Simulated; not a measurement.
# CrTe$_{2}$: single-point calculation (part 1 of 3)

The run: single-point calculation of CrTe$_{2}$ (P-3m1, 3 atoms in the cell). Method and program: DFT LDA+U+J, spin-orbit coupling, plane waves, PAW, U = 7 eV, J = 0.9 eV on Cr atom 1 d.

The structure was built on a prototype by a generator; it need not be a known phase. The run did not end well. It belongs to a series of runs on one base structure; here: random orbitals: pairs, high filling. Figures and captions count atoms from 1; the log counts them from 0 in places.

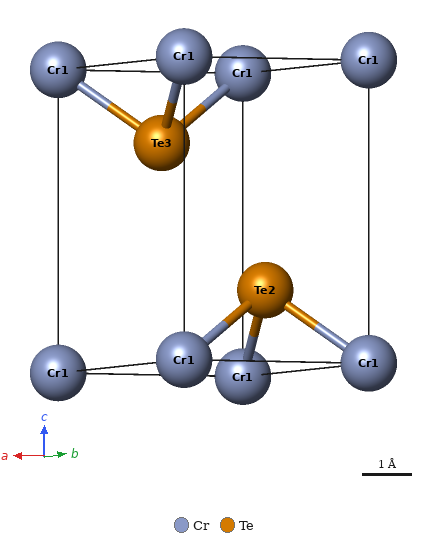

**Figure 1.** The input geometry (ball-and-stick view of the cell of the calculation, seen at an oblique angle; atoms are numbered from 1 in the order of the input). An atom can appear more than once, as a periodic image. Near neighbours in the periodic cell (some may lie outside the picture): Cr has 6 Te at 2.74 Å; Te has 3 Cr at 2.74 Å.

Input file
```yaml
crystal:
  lattice:
    - [3.87757408, 0.0, 0.0]
    - [-1.93878704, 3.35807766, 0.0]
    - [0.0, 0.0, 6.25533177]
  atoms:
    - { symbol: Cr, position: [0.0, 0.0, 0.0], spin: 2.0, spin_axis: [0.0, 0.0, 1.0] }
    - { symbol: Te, position: [0.3333333333, 0.6666666667, 0.252] }
    - { symbol: Te, position: [0.6666666667, 0.3333333333, 0.748] }
basis:
  ecutwfc: 420
  ecutrho_ratio: 4
kpoints:
  mp_grid: { grid: [6, 6, 3] }
hamiltonian:
  xc: lda
  hubbard:
    sites:
      - { site: 0, l: d, u: 7.0, j: 0.9, starting_ns: [{ occupation_matrix: s0 }] }
    occupation_matrices:
      s0:
        spinor_matrix:
          - [[0.02, 0.0], [0.0, 0.0], [0.0, 0.0], [0.0, 0.0], [0.0, 0.0], [0.0, 0.0], [0.0, 0.0], [0.0, 0.0], [0.0, 0.0], [0.0, 0.0]]
          - [[0.0, 0.0], [0.97, 0.0], [0.0, 0.0], [0.0, 0.0], [0.0, 0.0], [0.0, 0.0], [0.0, 0.0], [0.0, 0.0], [0.0, 0.0], [0.0, 0.0]]
          - [[0.0, 0.0], [0.0, 0.0], [0.02, 0.0], [0.0, 0.0], [0.0, 0.0], [0.0, 0.0], [0.0, 0.0], [0.0, 0.0], [0.0, 0.0], [0.0, 0.0]]
          - [[0.0, 0.0], [0.0, 0.0], [0.0, 0.0], [0.97, 0.0], [0.0, 0.0], [0.0, 0.0], [0.0, 0.0], [0.0, 0.0], [0.0, 0.0], [0.0, 0.0]]
          - [[0.0, 0.0], [0.0, 0.0], [0.0, 0.0], [0.0, 0.0], [0.02, 0.0], [0.0, 0.0], [0.0, 0.0], [0.0, 0.0], [0.0, 0.0], [0.0, 0.0]]
          - [[0.0, 0.0], [0.0, 0.0], [0.0, 0.0], [0.0, 0.0], [0.0, 0.0], [0.02, 0.0], [0.0, 0.0], [0.0, 0.0], [0.0, 0.0], [0.0, 0.0]]
          - [[0.0, 0.0], [0.0, 0.0], [0.0, 0.0], [0.0, 0.0], [0.0, 0.0], [0.0, 0.0], [0.02, 0.0], [0.0, 0.0], [0.0, 0.0], [0.0, 0.0]]
          - [[0.0, 0.0], [0.0, 0.0], [0.0, 0.0], [0.0, 0.0], [0.0, 0.0], [0.0, 0.0], [0.0, 0.0], [0.02, 0.0], [0.0, 0.0], [0.0, 0.0]]
          - [[0.0, 0.0], [0.0, 0.0], [0.0, 0.0], [0.0, 0.0], [0.0, 0.0], [0.0, 0.0], [0.0, 0.0], [0.0, 0.0], [0.02, 0.0], [0.0, 0.0]]
          - [[0.0, 0.0], [0.0, 0.0], [0.0, 0.0], [0.0, 0.0], [0.0, 0.0], [0.0, 0.0], [0.0, 0.0], [0.0, 0.0], [0.0, 0.0], [0.02, 0.0]]
    ns_hold: { iters: 12 }
scf:
  occupations: { method: gaussian, width: 0.05 }
  lower_state_search: "off"
  max_iter: 150
output:
  forces: true
  stress: true
  eigenvalues: true
  populations: true
  hubbard: { sites: [{ site: 0, l: d }] }
magnetization:
  noncollinear: true
  spin_orbit: true
```

Launched with:
```bash
dft run input.yaml --threads 4 --pin off --max-ram 6144MiB --backend cpu --events-out ev --progress --plain --runs-dir out
```

The program's output
```
Warning: crystal.symmetry: narrowed to the stabiliser of the occupation matrices — unitary ops 6 → 2, anti-unitary 6 → 2; lowered by the specified shell (site 0, l: d); largest admitted image defect 8.9e-16, smallest excluded 7.1e-1 — at a splitting's scale: the group the occupation matrices' own texture admits
Warning: output.stress: scf.convergence.dr2_threshold = 1e-7 eV (the SCF's general default) is looser than the 3e-10 eV advised for a printed stress (1e-10 eV for each atom of the cell: 3). What an SCF threshold leaves in a stress goes as its square root, and in the free energy as the threshold itself, and one threshold admits the most on a small cell: of the crystals measured, under no hybrid functional and no lock of the moments, on runs that ended without the residual-converged pass, on stresses that held no estimate of that error, the worst erred by over 100 MPa in a component at 1e-7 eV an atom and by under 5 at 1e-10. Set scf.convergence.dr2_threshold to 3e-10 eV or tighter. The threshold is an SCF's pass mark: one that does not reach it within its budget of iterations ends unconverged, or closes short of it on a stop that the run arms, and scf.convergence.dr2_threshold's page says what that costs each kind of run
Cr: projections on atomic orbitals take those of the free atom [Ne] 3s2 3p6 3d5 4s1, of charge +0.00 (hamiltonian.pseudopotentials.projection_atoms); the dataset's partial waves leave at most 4.0e-10 of an orbital's norm unspanned inside its sphere
Te: projections on atomic orbitals take those of the free atom [Kr] 4d10 5s2 5p4, of charge +0.00 (hamiltonian.pseudopotentials.projection_atoms); the dataset's partial waves leave at most 2.3e-7 of an orbital's norm unspanned inside its sphere
Engine: dft, aarch64-unknown-linux-gnu
Pseudopotentials: kind: paw_fr
Pseudopotential: Cr, paw_fr, valence charge 14, recommended cutoff 420 eV (normal), Cr.paw#standard-fr
Pseudopotential: Te, paw_fr, valence charge 16, recommended cutoff 420 eV (normal), Te.paw#standard-fr
Functional definition: SPW92
  exchange = slater_x
  correlation = pw_c
Crystal: 3 atoms, lattice volume = 81.452 Å³
Basis set: ecut = 420 eV, 1629 PW (Γ)
Bands: 56, of which v1, the nominal top of the filled ones, is band 46 counted from 1 (45 counted from 0)
Symmetry: 2 space group operations + 2 with time reversal
k-points: 34 of 108 (time reversal used)
Projection manifold: j_resolved (fully-relativistic pseudo-atomic orbitals)
Non-local potential: Cr, projectors of the file, l = 0: 3, l = 1: 4, l = 2: 6, l = 3: 2
Non-local potential: Te, projectors of the file, l = 0: 2, l = 1: 4, l = 2: 4, l = 3: 4
PAW form: soft (Blöchl's): semilocal exchange-correlation on the pseudo side does not see the compensation charge
PAW frozen core: Cr, regenerated for the run's functional, and the local potential with it (the file was generated under x = pbe(κ = 0.804, μ = 0.2195149727645171), c = pbe(β = 0.06672455060314922))
PAW frozen core: Te, regenerated for the run's functional, and the local potential with it (the file was generated under x = pbe(κ = 0.804, μ = 0.2195149727645171), c = pbe(β = 0.06672455060314922))
PAW one-centre angular grid: Cr, 590 points (default); XC on 64 Gauss nodes
PAW one-centre angular grid: Te, 590 points (default); XC on 64 Gauss nodes
Initial density: superposition of atomic densities (chi_scale 0.1, normalization cell)
Starting moments: Σ|m| = 2 μB on 1 of 3 sites
Initial wavefunctions: pseudopotential atomic-orbital guess
Functional: x = slater, c = lda
```

Run time: the run behind this (3 atoms in its input) was stopped at its time limit after 2.4 min of wall time on 4 threads of Arm Neoverse V2, with a peak memory of 1.4 GiB. The host was shared, and the program was a development build.
